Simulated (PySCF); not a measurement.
System: C4H12ClO3Si (SMILES CO[SiH-](CCl)(OC)OC) (charge −1).

Input file:

```
{"job": {"kind": "sp", "xc": "wB97X", "basis": "ma-def2-SVP", "d3": "d3bj", "grid": 2}, "charge": -1, "multiplicity": 1}
C     -2.078283    -0.916111    -1.584159
O     -1.211544    -1.085634    -0.519581
Si     0.071546     0.053902    -0.156824
C      0.447961    -1.141694     1.356343
Cl     1.828241    -0.688714     2.457649
O     -0.435681     1.438897     0.753796
C     -0.818626     1.492325     2.084358
O      1.725061    -0.193774    -0.658387
C      2.328153     0.409812    -1.740451
H     -2.680289     0.012763    -1.507245
H     -2.784658    -1.767865    -1.620285
H     -1.557917    -0.873144    -2.563130
H      0.721396    -2.125760     0.952602
H     -0.417467    -1.280714     2.019401
H     -1.143461     2.523204     2.325141
H     -0.003360     1.227366     2.783211
H     -1.676722     0.824592     2.309003
H      3.157699     1.073060    -1.419435
H      1.613859     1.025464    -2.327682
H      2.760929    -0.346716    -2.427396
H     -0.197646     0.858249    -1.446790
```

Command:

```sh
OMP_NUM_THREADS=1 python redox_run.py task.json out
```

Geometry: PBE0-D3(BJ)/ma-def2-SVP.

Theory: DFT single point, gas phase, functional wB97X (PySCF).

**What can the converged electron density and electron localisation function tell about the bonding?**

C–O (1.38 Å): ρ is about 2.2 e/Å³ halfway, with its minimum of 1.9 e/Å³ about 0.5 Å from C; the ELF peaks at about 0.90 between the atoms, as expected for a polar covalent bond.
Si–O (1.75 Å): ρ at the midpoint is about 0.89 e/Å³; the ELF peaks at about 0.90 between the atoms; a polar covalent bond.
C–Cl (1.82 Å): the density is about 1.2 e/Å³ at the midpoint, with its minimum of 1.1 e/Å³ about 0.7 Å from C; the ELF peaks at about 0.90 between the atoms; localised, covalent bonding.
C–Si (1.96 Å): ρ is about 0.87 e/Å³ halfway; the ELF peaks at about 1 between the atoms: a covalent bond.

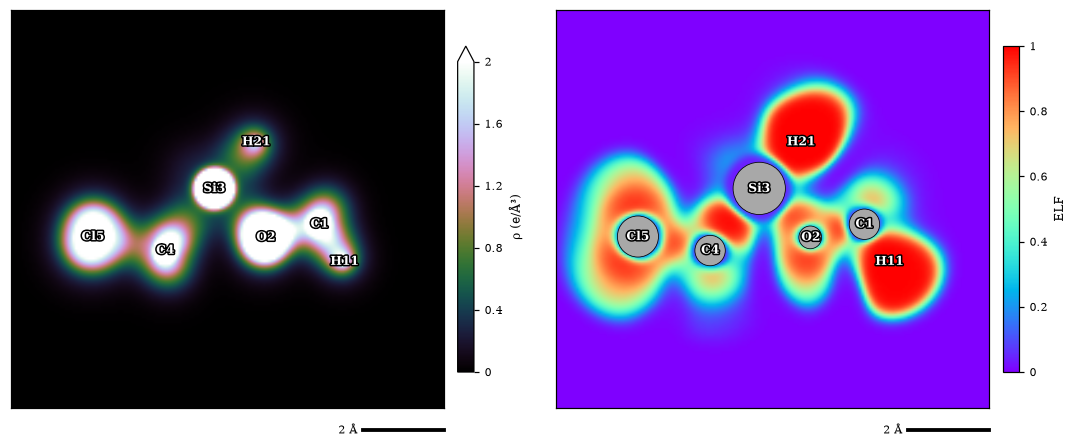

Computed electron density and electron localisation function on the plane of atoms Si3, C4 and Cl5, in this order. Grey discs cover the atomic cores in the ELF map. 

Cost: the PySCF run behind this (21 atoms in its input) took 26 s (wall time) on one thread of Intel Xeon 6975P-C, with a peak memory of 1.1 GiB. The host was shared with other jobs.
